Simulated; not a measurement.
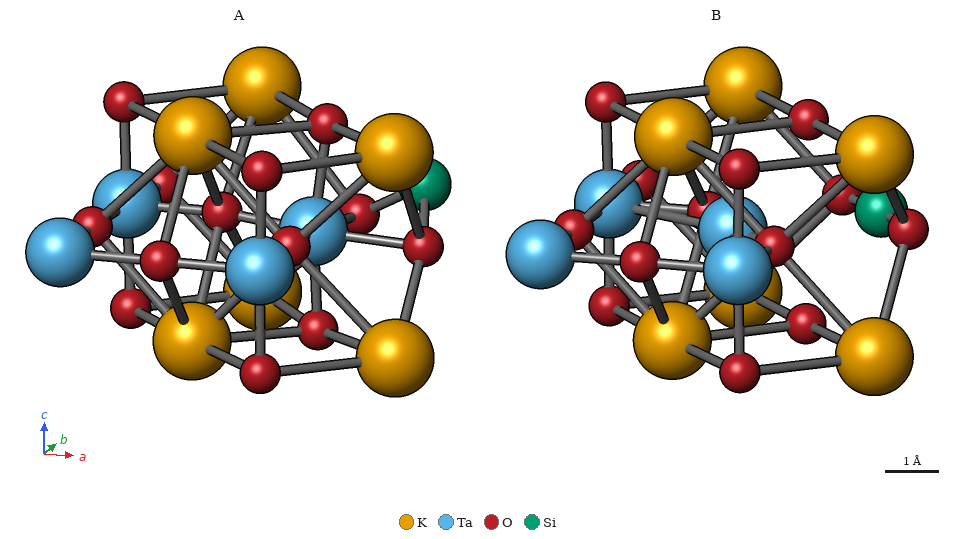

Two geometries of a defect cell of composition K$_{8}$Ta$_{8}$O$_{24}$Si, drawn at one scale. One is the start of a relaxation, the other its converged end. Style: ball-and-stick. Shown: the atoms within 4.2 Å of the atom that moves most (axes of the cell of the calculation (origin shifted)), slightly off an axis.

Computed with an electronic-structure code, DFT, PBEsol, PAW, plane waves. (plane-wave cutoff 420 eV; k-point mesh 1 × 1 × 1; mesh shifted by (0.25, 0.25, 0.25); no spin polarisation; atoms relaxed in a fixed cell; force threshold 0.03 eV/Å; at most 80 steps)

Q: Which of the two is the end point?

A: Structure A is the relaxed one. The energy falls by 28.026 eV per cell of the calculation in 17 geometry steps. The largest force component goes from 46 to 0.029 eV/Å. A Ta atom moves most: 1.21 Å roughly along [1 1 0]. Largest moves by element: Ta 1.21 Å, K 0.81 Å, Si 0.64 Å, O 0.39 Å. The cell stays as it was. Among the contacts that change: O–Ta 3.311 → 2.142 Å, K–Ta 2.340 → 3.331 Å, K–Ta 2.384 → 3.157 Å, Ta–Ta 3.037 → 3.802 Å. New bonds form: O–Ta (2.52 → 1.93 Å), O–Ta (2.53 → 2.08 Å), O–Ta (3.30 → 2.14 Å), O–Ta (3.31 → 2.14 Å). Bond angles that change, for instance: O–Ta–O 167.3° → 100.0°, O–Si–O 169.5° → 103.3°, Ta–O–Ta 127.3° → 173.4°. Cost: 64 s on 7 threads of Arm Neoverse-V2, peak memory 1.1 GiB.

Limits of the set-up: the periodic images lie only 8.0 Å apart, so the values are limited by the cell's size.
